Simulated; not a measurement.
# ClFGeH$_{3}$NO: what the fields show

The calculation's input:

```
crystal:
  periodic: [false, false, false]
  atoms:
    - {symbol: Cl, position_ang: [-0.828054, -1.507126, -2.059764]}
    - {symbol: F, position_ang: [-3.006613, -0.980096, 0.148767]}
    - {symbol: Ge, position_ang: [-2.059382, -0.084833, -0.998443]}
    - {symbol: N, position_ang: [-1.198836, 1.188830, -0.010535]}
    - {symbol: O, position_ang: [-3.098001, 0.636243, -2.235849]}
    - {symbol: H, position_ang: [-0.921754, 0.829708, 0.900690]}
    - {symbol: H, position_ang: [-0.379301, 1.565240, -0.481535]}
    - {symbol: H, position_ang: [-3.551973, 1.406484, -1.852656]}
basis:
  gaussian:
    orbitals: def2-TZVPD
hamiltonian:
  xc: {name: PBE0}
output:
  forces: true
  orbitals: {seedname: orbitals}
```

Launched as:

```sh
dft run input.yaml --threads 1 --pin off --max-ram 2610MiB --events-out events.jsonl --progress --plain --runs-dir runs
```

Geometry: B3LYP/6-31G*.

Level of theory: isolated molecule in a Gaussian basis; Kohn-Sham density functional theory, functional PBE0.

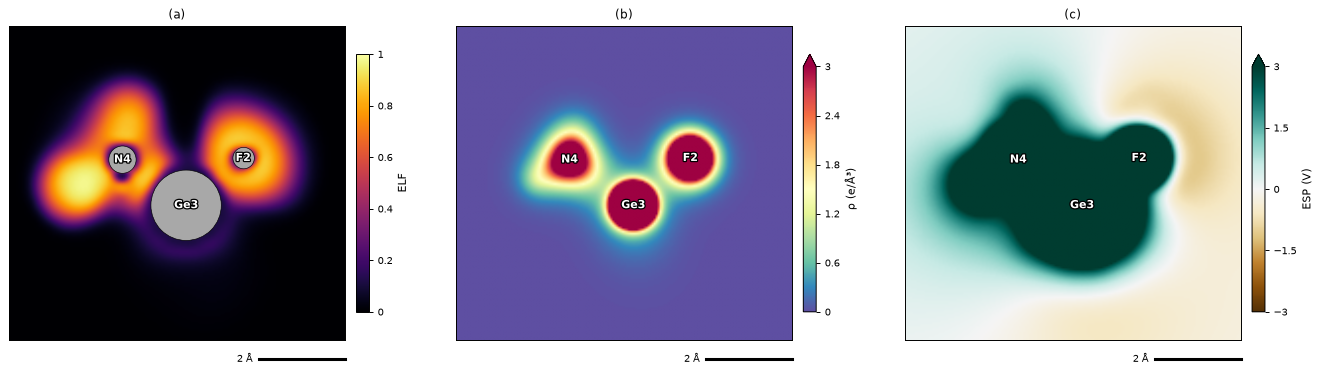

Figure 1. (a) electron localisation function; (b) electron density; (c) molecular electrostatic potential on the plane of atoms F2, Ge3 and N4. Grey discs cover the atomic cores in the ELF map.

What does the map show?

- Atoms in the plane: F, Ge and N.
- Ge–F (1.74 Å): ρ is about 0.98 e/Å³ halfway; the ELF peaks at about 0.80 in the valence shell of F, 0.5 Å from its nucleus, and is about 0.25 at the midpoint.
- Ge–N (1.83 Å): ρ at the midpoint is about 1 e/Å³; the ELF peaks at about 0.85 in the valence shell of N, 0.7 Å from its nucleus, and is about 0.50 at the midpoint.
- The ELF also peaks beside F2, away from the bonds: lone-pair regions.
- In this plane, outside the dense part of the molecule, the potential is most negative (−1.1 V) near F2.

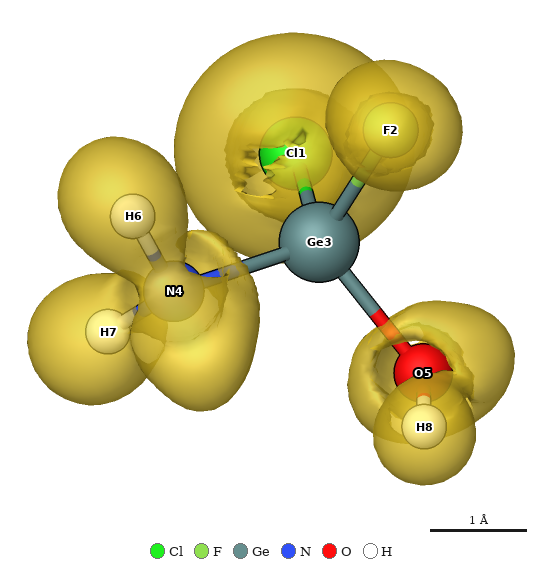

Figure 2. Isosurface of the ELF at 0.8 (yellow), seen at a tilt. Only the valence region is drawn (cores and ρ < 0.01 e/Å³ removed).

Where are the electrons localised?

The ELF exceeds this value in one region wrapped around Cl (its valence shell), one region wrapped around F (its valence shell), one joined region spread over several atoms (H, N), in which their bonds and any lone pairs are merged and one joined region spread over several atoms (H, O), in which their bonds and any lone pairs are merged. Along the contacts the grid gives the following. Ge–O (1.77 Å): the ELF peaks at about 0.85 in the valence shell of O, 0.6 Å from its nucleus, and is about 0.35 at the midpoint.

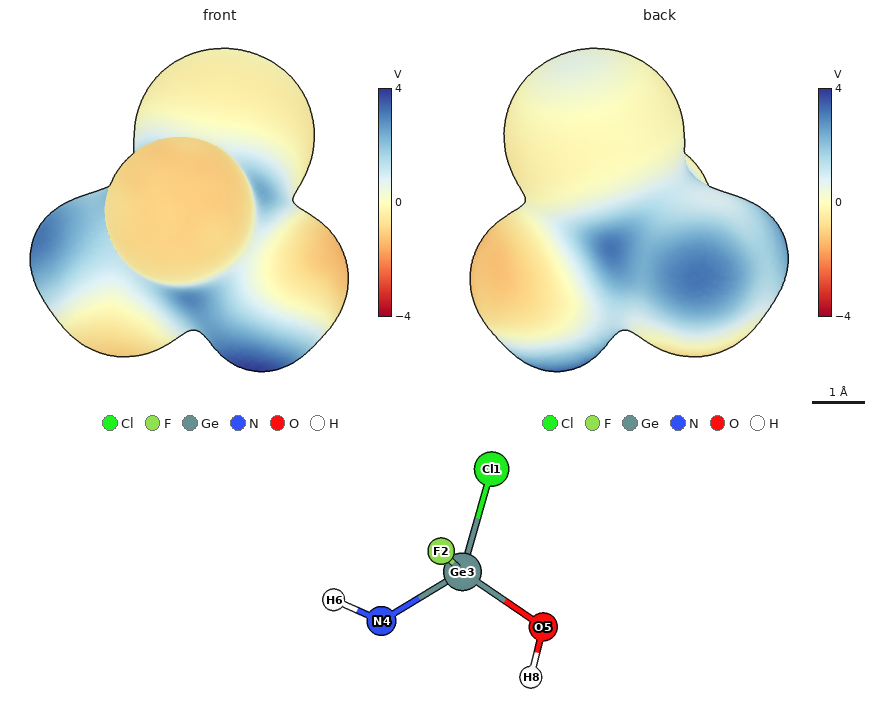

Figure 3. The molecular electrostatic potential painted on the density surface at 0.004 e/bohr³, seen from the front and from behind; red is negative and blue positive. The bare structure is drawn below in the same view.

Describe the electrostatic potential map.

The most negative region (about −1.3 V) lies over O5, the most positive (about +3.7 V) over H8. Cl1 shows a σ-hole: about +0.6 V at the tip opposite its bond, against about −0.3 V on its flanks. O5 is a likely acceptor of a hydrogen bond.

What dipole moment does the calculation give?

Its dipole moment is 3.02 D.

Timing: the run behind this (8 atoms in its input) needed 47 s on one thread of AMD EPYC (Zen 3). The host was shared, so the time is rough. The program was a development build.
